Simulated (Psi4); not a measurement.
# VOF3 (SMILES [O]=[V]([F])([F])[F]) at B2PLYP/def2-SVP (density fitting for correlation)

What is the vertical ionisation energy of VOF3 at B2PLYP/def2-SVP (density fitting for correlation)? 

The results are computed with Psi4 1.11.

4 further runs of the same task are left out: 2 that didn't finish, 2 set aside as unsound or not needed.

### Step 1. The molecule

VOF3 has 5 atoms, charge 0, and is taken as a singlet. As SMILES, `[O]=[V]([F])([F])[F]`. Geometry: relaxed at PBE0-D4/def2-TZVP.

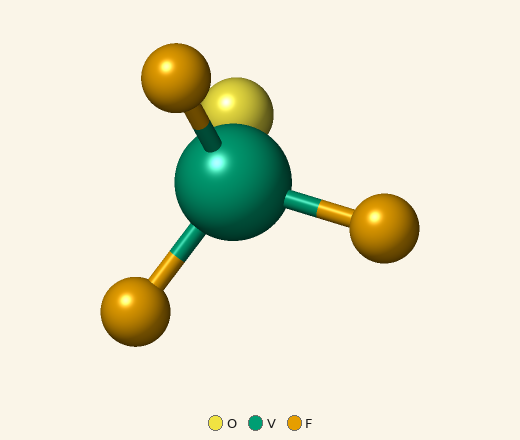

Viewed from a chosen angle; oxygen yellow, vanadium teal, fluorine amber.

### Step 2. A single-point energy at B2PLYP/def2-SVP (density fitting for correlation)

Input file run.py:

```python
import numpy as np
from ase.calculators.psi4 import Psi4
from ase import Atoms

a = Atoms(['O', 'V', 'F', 'F', 'F'], positions=[
    [0.574800, -0.876700, 1.160600],
    [0.016300, -0.024400, 0.004800],
    [-1.387400, 0.785400, 0.556800],
    [-0.367300, -1.064100, -1.300000],
    [1.213500, 1.106100, -0.463600],
])
calc = Psi4(atoms=a, method='b2plyp', basis='def2-SVP', memory='1600MB', num_threads=1, charge=0, multiplicity=1, label='psi4-calc')
calc.psi4.set_options({'puream': True, 'e_convergence': 1e-09, 'd_convergence': 1e-08, 'scf_type': 'pk', 'dft_radial_points': 99, 'dft_spherical_points': 590, 'num_frozen_docc': 9})
a.calc = calc

print(f'energy: {a.get_potential_energy():.6f} eV')
```

Started as:

```sh
python run.py
```

psi4-calc.dat:

```text
[...]
  Running in c1 symmetry.
[...]
  Nuclear repulsion =  344.146384028911825
[...]
  Multiplicity = 1
[...]
  Nalpha       = 29
  Nbeta        = 29
[...]
    Number of basis functions: 87
[...]
   @RKS iter   1: -1317.03333303904628   -7.69053e-01   1.35911e-02 DIIS/ADIIS
[...]
   @RKS iter  14: -1317.62022189911568   -3.38787e-11   7.62861e-09 DIIS
[...]
    Orbital Energies [Eh]
    ---------------------
    Doubly Occupied:
       1A   -199.115346     2A    -25.398261     3A    -25.398227
       4A    -25.398213     5A    -23.247384     6A    -19.839866
       7A    -19.609853     8A    -19.609853     9A    -19.603550
      10A     -3.104503    11A     -2.064533    12A     -2.054424
      13A     -2.054420    14A     -1.343317    15A     -1.333121
      16A     -1.333106    17A     -1.108236    18A     -0.612084
      19A     -0.612070    20A     -0.604844    21A     -0.595636
      22A     -0.595633    23A     -0.571243    24A     -0.552276
      25A     -0.552275    26A     -0.534871    27A     -0.514926
      28A     -0.486990    29A     -0.486987
[...]
  @RKS Final Energy: -1317.62022189911568
   => Energetics <=
    Nuclear Repulsion Energy =            344.1463840289118252
    One-Electron Energy =               -2497.8546950652998930
    Two-Electron Energy =                 876.7112528676163947
    DFT Exchange-Correlation Energy =     -40.6231637303435065
    Empirical Dispersion Energy =           0.0000000000000000
    VV10 Nonlocal Energy =                  0.0000000000000000
    Total Energy =                      -1317.6202218991154496
[...]
 Multipole Moments:
 ------------------------------------------------------------------------------------
     Multipole            Electronic (a.u.)      Nuclear  (a.u.)        Total (a.u.)
 ------------------------------------------------------------------------------------
 L = 1.  Multiply by 2.5417464519 to convert [e a0] to [Debye]
 Dipole X            :         -0.4404585            0.4215757           -0.0188827
 Dipole Y            :          0.6720939           -0.6433307            0.0287632
 Dipole Z            :         -0.9116396            0.8724382           -0.0392014
 Magnitude           :                                                    0.0521596
[...]
```

The script printed:

```text
energy: -35866.413593 eV
```

Wall time 9 s (1 thread of Intel Xeon Platinum 8488C (Sapphire Rapids), shared host); peak memory 0.89 GiB.

### Step 3. The doublet cation, same level

Input file calc.py:

```python
import psi4

psi4.set_memory('1600 MB')
psi4.set_num_threads(1)
psi4.core.set_output_file('f3ov.out', False)

m = psi4.geometry("""
1 2
O      0.574800    -0.876700     1.160600
V      0.016300    -0.024400     0.004800
F     -1.387400     0.785400     0.556800
F     -0.367300    -1.064100    -1.300000
F      1.213500     1.106100    -0.463600
symmetry c1
no_reorient
no_com
""")

psi4.set_options({
    'basis': 'def2-SVP',
    'reference': 'uks',
    'puream': True,
    'e_convergence': 1e-09,
    'd_convergence': 1e-08,
    'scf_type': 'pk',
    'dft_radial_points': 99,
    'dft_spherical_points': 590,
    'num_frozen_docc': 9,
    'maxiter': 200,
})

E = psi4.energy("b2plyp", molecule=m)
print('E =', round(E, 9))
```

Started as:

```sh
python calc.py
```

f3ov.out:

```text
[...]
  Running in c1 symmetry.
[...]
  Nuclear repulsion =  344.146384028911825
[...]
  Multiplicity = 2
[...]
  Nalpha       = 29
  Nbeta        = 28
[...]
    Number of basis functions: 87
[...]
   @UKS iter   1: -1316.64432905719536   -3.80049e-01   1.11905e-02 ADIIS/DIIS
[...]
   @UKS iter  54: -1317.11148329816592   -1.45519e-11   8.61335e-09 DIIS
[...]
   @S^2 Observed:                7.880777480E-01
[...]
    Orbital Energies [Eh]
    ---------------------
    Alpha Occupied:
       1A   -199.437866     2A    -25.699160     3A    -25.699094
       4A    -25.672812     5A    -23.566529     6A    -20.220455
       7A    -19.929100     8A    -19.927832     9A    -19.925002
      10A     -3.413179    11A     -2.378177    12A     -2.360162
      13A     -2.356387    14A     -1.627557    15A     -1.620227
      16A     -1.596266    17A     -1.509390    18A     -0.955498
      19A     -0.912020    20A     -0.907541    21A     -0.885856
      22A     -0.880289    23A     -0.849382    24A     -0.849319
      25A     -0.834971    26A     -0.827356    27A     -0.822269
      28A     -0.800504    29A     -0.798958
    Alpha Virtual:
[...]
  @UKS Final Energy: -1317.11148329816592
   => Energetics <=
    Nuclear Repulsion Energy =            344.1463840289118252
    One-Electron Energy =               -2480.3611084036610919
    Two-Electron Energy =                 859.5051325887723124
    DFT Exchange-Correlation Energy =     -40.4018915121888469
    Empirical Dispersion Energy =           0.0000000000000000
    VV10 Nonlocal Energy =                  0.0000000000000000
    Total Energy =                      -1317.1114832981659220
[...]
 Multipole Moments:
 ------------------------------------------------------------------------------------
     Multipole            Electronic (a.u.)      Nuclear  (a.u.)        Total (a.u.)
 ------------------------------------------------------------------------------------
 L = 1.  Multiply by 2.5417464519 to convert [e a0] to [Debye]
 Dipole X            :         -0.0333338            0.1936969            0.1603632
 Dipole Y            :         -0.1988694           -0.2422629           -0.4411323
 Dipole Z            :          3.2437030           -2.7703385            0.4733645
 Magnitude           :                                                    0.6666243
[...]
```

On the terminal:

```text
E = -1317.547624616
```

Wall time 39 s (1 thread of Intel Xeon Platinum 8488C (Sapphire Rapids), shared host); peak memory 0.85 GiB.

### Step 4. What came out

Level: B2PLYP/def2-SVP (density fitting for correlation), 9 core orbitals frozen.

| quantity | value |
| --- | --- |
| singlet VOF3: total energy | -1318.06640 Eh |
| singlet VOF3: HOMO energy (SCF part's orbitals) | -13.25 eV |
| singlet VOF3: LUMO energy (SCF part's orbitals) | -2.94 eV |
| singlet VOF3: HOMO–LUMO gap (SCF part's orbitals) | 10.31 eV |
| doublet cation: total energy | -1317.54762 Eh |
| doublet cation: HOMO energy (SCF part's orbitals) (highest over α and β) | -21.12 eV |
| doublet cation: LUMO energy (SCF part's orbitals) (lowest over α and β) | -14.83 eV |
| doublet cation: ⟨S²⟩ | 0.788 |
| vertical ionisation energy (to the doublet cation) | 14.117 eV |

**Reading.** Removing an electron at fixed nuclei costs 14.12 eV (1362 kJ/mol). −ε(HOMO) before ionisation, 13.25 eV, is 0.86 eV below this ionisation energy.
